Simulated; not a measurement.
H2NOSi (SMILES N=[Si]O) (doublet)

```yaml
atoms:
  - { symbol: N, position_ang: [-0.9862, -0.1645, 0.3634] }
  - { symbol: O, position_ang: [1.5870, -1.0890, -0.2033] }
  - { symbol: Si, position_ang: [0.6131, -0.0296, 0.6236] }
  - { symbol: H, position_ang: [-1.7269, 0.3964, 0.7810] }
  - { symbol: H, position_ang: [1.1158, -1.7090, -0.7808] }
```

Geometry: r2SCAN-D4/def2-SVP.

Method: isolated molecule in a Gaussian basis; Kohn-Sham density functional theory, functional PBE0.

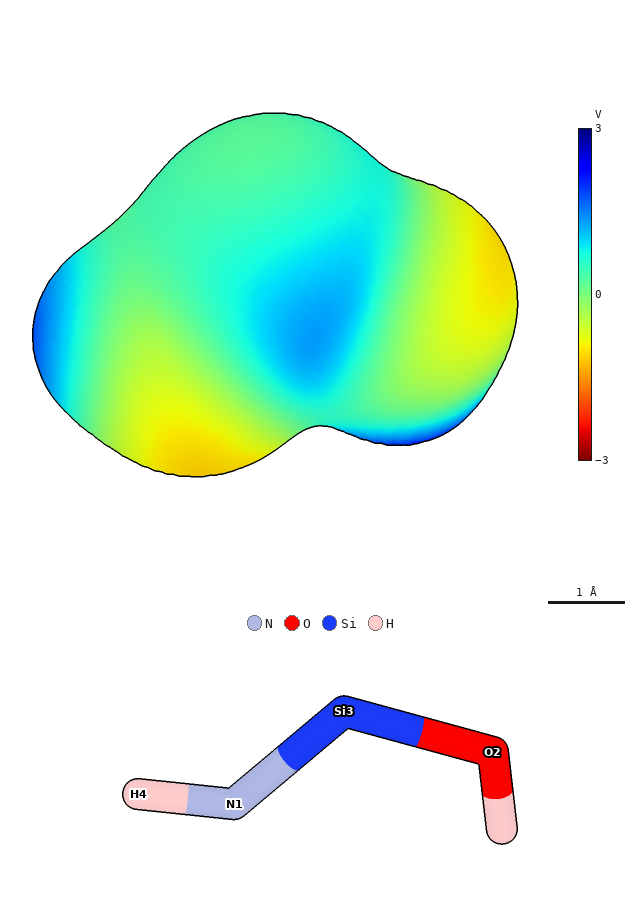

Figure 1. The molecular electrostatic potential painted on the density surface at 0.002 e/bohr³, seen at a tilt; red is negative and blue positive. The bare structure is drawn below in the same view.

> Which sites attract a positive test charge, and which a negative one?

A positive charge is drawn to the negative regions and a negative charge to the positive ones. The most negative region (about −1.1 V, or −25 kcal/mol for a unit charge) lies over N1, the most positive (about +2.8 V, or +65 kcal/mol for a unit charge) over H5. N1 is a likely acceptor of a hydrogen bond.

> What dipole moment does the calculation give?

Its dipole moment is 0.10 D.

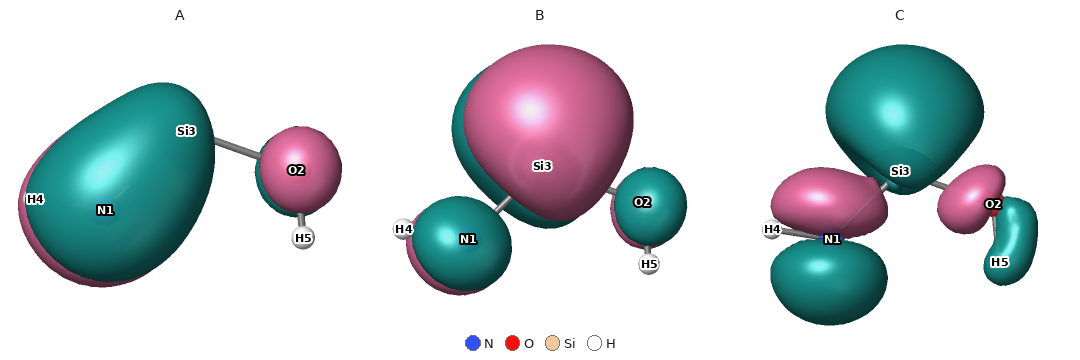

Figure 2. Three frontier orbitals at ±0.1 Å⁻³ᐟ² (teal and pink are the two phases), in no order.

> Which picture is the HOMO−1, the HOMO and the LUMO? All are α orbitals.

A is the HOMO−1 (α) (−7.91 eV). It lies mainly on N1 (about 65 %), Si3 (about 25 %) and O2 (about 5 %); it changes sign across the molecular plane (π type); π-bonding across N1–Si3. C is the HOMO (α) (−7.20 eV). Its weight (Hirshfeld) is mainly on Si3 (about 60 %), N1 (about 30 %) and O2 (about 5 %); it is symmetric in the molecular plane (an in-plane orbital: σ, lone-pair or in-plane π type). B is the LUMO (α) (−1.16 eV). By Hirshfeld shares it lies mainly on Si3 (about 75 %), N1 (about 15 %) and O2 (about 10 %); it changes sign across the molecular plane (π type).

> What is the gap between the highest occupied and lowest empty α orbitals?

6.04 eV between the orbital energies.

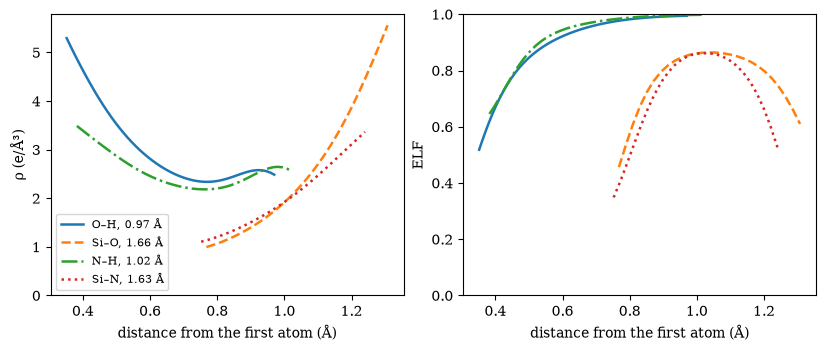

Figure 3. Total electron density and electron localisation function along straight lines between neighbouring atoms. The curves leave out the atomic cores.

> Compare the contacts.

O–H (0.97 Å): the density is about 3.7 e/Å³ at the midpoint; the ELF climbs to about 1 towards the hydrogen, as it does in any bond to H; a covalent bond by its length.
Si–O (1.66 Å): the density is about 1.2 e/Å³ at the midpoint; the ELF peaks at about 0.85 between the atoms: a polar covalent bond.
N–H (1.02 Å): ρ is about 2.8 e/Å³ halfway; the ELF climbs to about 1 towards the hydrogen: an ordinary covalent bond to hydrogen.
Si–N (1.63 Å): ρ at the midpoint is about 1.2 e/Å³; the ELF peaks at about 0.85 between the atoms (a short, strongly polar bond).

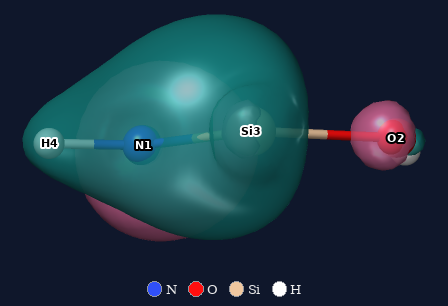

Figure 4. The HOMO−1 (β) at ±0.15 Å⁻³ᐟ² (teal and pink are the two phases), seen from one side.

> What is the character of this orbital?

Its weight (Hirshfeld) is mainly on N1 (about 50 %) and Si3 (about 45 %); it is symmetric in the molecular plane (an in-plane orbital: σ, lone-pair or in-plane π type). Its energy is −8.30 eV.

Run time: the run behind this (5 atoms in its input) took 7.2 s of wall time on one thread of Arm Neoverse V1. Command: `dft run input.yaml --threads 1 --pin off --max-ram 2610MiB --events-out events.jsonl --progress --plain --runs-dir runs`. The host was shared, so the time is rough. The program was a development build.
